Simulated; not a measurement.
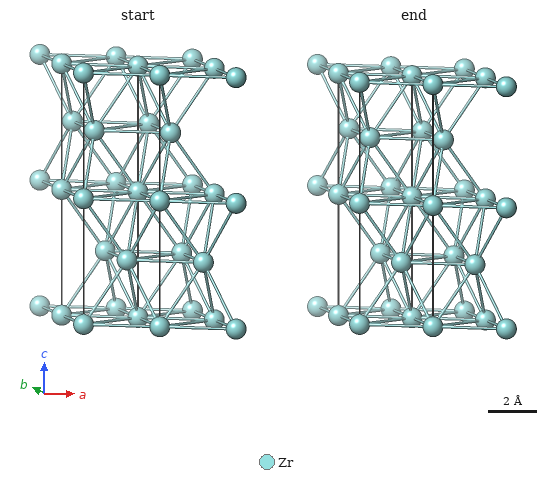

The structure of solid Zr (built on the dhcp_194 type) (coarse preliminary run) before (left) and after (right) a relaxation, at one scale.

The picture is a ball-and-stick view of the cell of the calculation, repeated 2 × 2 × 1 with one cell outlined, seen slightly off an axis.

Case: dhcp type (P6_3/mmc, No. 194).

Level of theory: DFT PBEsol, scalar-relativistic, plane waves, PAW.

The input:
```yaml
crystal:
  lattice:
    - [3.3021674131, 0.0, 0.0]
    - [-1.6510837065, 2.8597608673, 0.0]
    - [0.0, 0.0, 10.6501416655]
  atoms:
    - { symbol: Zr, position: [0.0, 0.0, 0.0] }
    - { symbol: Zr, position: [0.0, 0.0, 0.5] }
    - { symbol: Zr, position: [0.3333333333, 0.6666666667, 0.75] }
    - { symbol: Zr, position: [0.6666666667, 0.3333333333, 0.25] }
basis:
  ecutwfc: 420
kpoints:
  mp_grid: { grid: [6, 6, 2] }
hamiltonian:
  xc: pbesol
scf:
  occupations: { method: gaussian, width: 0.1 }
  lower_state_search: "off"
output:
  forces: true
  stress: true
  eigenvalues: true
relax:
  adjacent_minimum: "off"
  f_tol: 0.04
  max_steps: 70
  cell: { stress_tol: 0.4 }
```

Question: What changed between the two?

Answer: Over 3 accepted moves (4 points after the start) the energy falls by 84.5 meV per atom. All forces vanish by symmetry, so only the cell relaxes. The pressure goes from −9.18 to −0.02 GPa. The SCF was repeated once at an unchanged geometry on a basis and grid sized afresh for the cell, which shifted the energy by 0.2 meV per atom at most. The atoms keep their places relative to the cell (all moves are under 0.005 Å). The volume changes by −10.8 %, with a = b 3.302 → 3.179 Å (−3.7 %), c 10.650 → 10.256 Å (−3.7 %). Near-neighbour distances that change, for instance: Zr1–Zr1 3.302 → 3.179 Å, Zr1–Zr3 3.275 → 3.153 Å. The space group stays P6_3/mmc (No. 194). The run took of the order of 10 core-seconds on a shared host.
